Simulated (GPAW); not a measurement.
Geometry relaxation, with input and output: SbCl2

The run: geometry relaxation of SbCl2, multiplicity 2, SMILES [Cl][Sb][Cl]. Method and program: PBE/plane waves, UKS, dispersion D3(BJ), scalar-relativistic datasets (GPAW 26.7.0).

The geometry comes from this level: PBE0-D4/def2-TZVP.

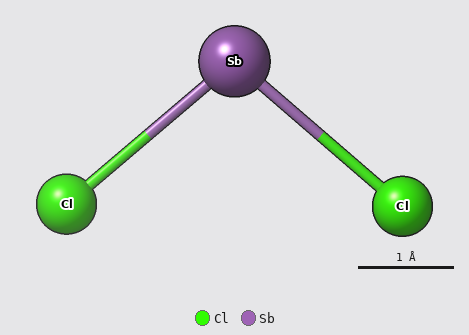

Figure 1. The input geometry (ball-and-stick view, seen on its broad side). Sticks mark near contacts.

**Input (mol.py)**
```python
from ase.calculators.mixing import SumCalculator
from ase.io import read, write
from ase.optimize import MDMin
from dftd3.ase import DFTD3
from gpaw import GPAW, PW

system = read('mol.xyz')
system.set_cell([13.0, 13.0, 13.0])
system.center()
system.set_initial_magnetic_moments([1 / len(system)] * len(system))

dft = GPAW(mode={'name': 'pw', 'ecut': 340},
           xc='PBE',
           occupations={'name': 'fermi-dirac', 'width': 0.0, 'fixmagmom': True},
           maxiter=100,
           legacy_gpaw=True,
           txt='mol.txt')
system.calc = SumCalculator([DFTD3(method='PBE', damping='d3bj'), dft])

opt = MDMin(system, trajectory='mol.traj')
converged = opt.run(fmax=0.05, steps=100)
print('Converged:', converged)
print(f'Final energy: {system.get_potential_energy():.5f} eV')
print(f'r(Cl2-Sb1): {system.get_distance(2, 1):.4f} Ang')
print(f'r(Sb1-Cl0)              {system.get_distance(1, 0):.4f} Ang')
write('relaxed.xyz', system)
```

**File mol.xyz**
```
3

Cl     1.049100     1.312300     0.708100
Sb    -0.817500     0.443300    -0.396700
Cl    -0.242500    -1.820400    -0.324700
```

Hardware: 1 thread of Intel Xeon @ 3.00GHz (Skylake/Cascade Lake), 12 GiB of memory available, shared host.

Launch command:
```bash
python mol.py
```

**Output**
```
Step     Time          Energy          fmax
MDMin:    0 00:00:00       -8.945185        0.414995
MDMin:    1 00:00:18       -8.950840        0.176446
MDMin:    2 00:00:38       -8.950447        0.244010
MDMin:    3 00:00:51       -8.952040        0.129894
MDMin:    4 00:01:08       -8.952134        0.104219
MDMin:    5 00:01:22       -8.952560        0.050582
MDMin:    6 00:01:35       -8.952611        0.067516
MDMin:    7 00:01:45       -8.952724        0.037022
Converged: True
Final energy: -8.95272 eV
r(Cl2-Sb1): 2.3611 Ang
r(Sb1-Cl0)              2.3611 Ang
```

**Trajectory as extended XYZ (Å, eV, eV/Å), 8 frames, from step=0 to step=7**
```
3
Properties=species:S:1:pos:R:3:forces:R:3 step=0 energy=-8.94518
Cl    7.4333    8.0663    7.0524    0.2605   0.1287   0.1551
Sb    5.5667    7.1974    5.9476   -0.3327   0.1894  -0.1603
Cl    6.1417    4.9337    6.0196    0.0750  -0.3204   0.0065
3
Properties=species:S:1:pos:R:3:forces:R:3 step=1 energy=-8.95084
Cl    7.4385    8.0689    7.0555    0.1179   0.0748   0.0720
Sb    5.5600    7.2011    5.9444   -0.1415   0.0805  -0.0680
Cl    6.1432    4.9272    6.0197    0.0228  -0.1555  -0.0043
3
Properties=species:S:1:pos:R:3:forces:R:3 step=2 energy=-8.95045
Cl    7.4484    8.0752    7.0615   -0.1312  -0.0246  -0.0737
Sb    5.5482    7.2079    5.9387    0.1953  -0.1116   0.0945
Cl    6.1451    4.9142    6.0194   -0.0651   0.1361  -0.0210
3
Properties=species:S:1:pos:R:3:forces:R:3 step=3 energy=-8.95204
Cl    7.4458    8.0747    7.0601   -0.0632   0.0002  -0.0341
Sb    5.5521    7.2056    5.9406    0.1039  -0.0594   0.0504
Cl    6.1438    4.9169    6.0190   -0.0395   0.0579  -0.0155
3
Properties=species:S:1:pos:R:3:forces:R:3 step=4 energy=-8.95213
Cl    7.4408    8.0747    7.0574    0.0703   0.0455   0.0431
Sb    5.5603    7.2009    5.9446   -0.0836   0.0475  -0.0401
Cl    6.1407    4.9215    6.0177    0.0128  -0.0934  -0.0031
3
Properties=species:S:1:pos:R:3:forces:R:3 step=5 energy=-8.95256
Cl    7.4422    8.0756    7.0582    0.0337   0.0305   0.0217
Sb    5.5587    7.2019    5.9438   -0.0348   0.0197  -0.0166
Cl    6.1409    4.9197    6.0177    0.0002  -0.0503  -0.0054
3
Properties=species:S:1:pos:R:3:forces:R:3 step=6 energy=-8.95261
Cl    7.4449    8.0781    7.0600   -0.0334   0.0018  -0.0178
Sb    5.5559    7.2035    5.9425    0.0539  -0.0309   0.0263
Cl    6.1410    4.9156    6.0172   -0.0221   0.0294  -0.0091
3
Properties=species:S:1:pos:R:3:forces:R:3 step=7 energy=-8.95272
Cl    7.4442    8.0781    7.0596   -0.0157   0.0079  -0.0075
Sb    5.5569    7.2028    5.9430    0.0295  -0.0170   0.0145
Cl    6.1405    4.9162    6.0171   -0.0153   0.0093  -0.0075
```

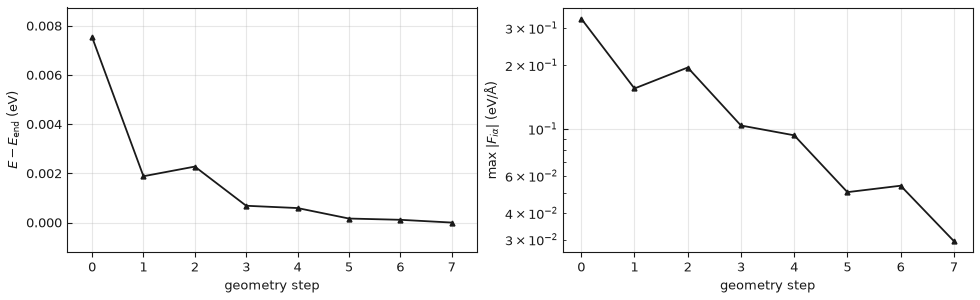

Figure 2. Progress of the relaxation, step by step (steps are counted from 0).

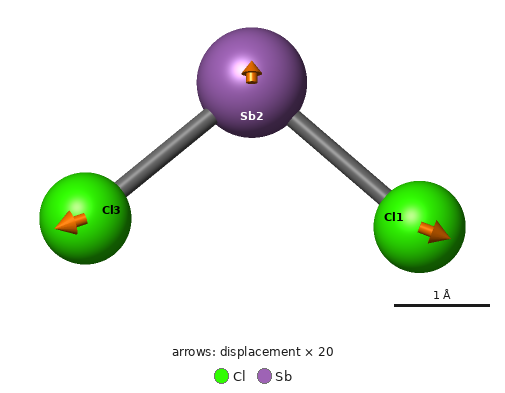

Figure 3. The starting structure with the displacements as orange arrows, magnified 20 times (ball-and-stick view, seen at a tilt). The two geometries are laid on each other by the best rigid fit. After 7 geometry steps the energy has fallen by 0.008 eV. The largest force component goes from 0.33 to 0.03 eV/Å. The largest moves after the best rigid fit, 0.018 Å, are those of Cl1 and Cl3. Largest moves by element: Cl 0.018 Å, Sb 0.012 Å. Among the contacts that change: Cl1–Sb2 2.337 → 2.361 Å. (Atoms are counted from 1 in the order of the input.)

**Key numbers**

```csv
quantity,value
outcome,converged
energy relative to the program's reference atoms,−8.9527 eV
dispersion energy,−0.003442 hartree
largest force,0.037 eV/Å
dipole moment,2.46 D
wall time,2.3 min
peak memory,0.6 GiB
```
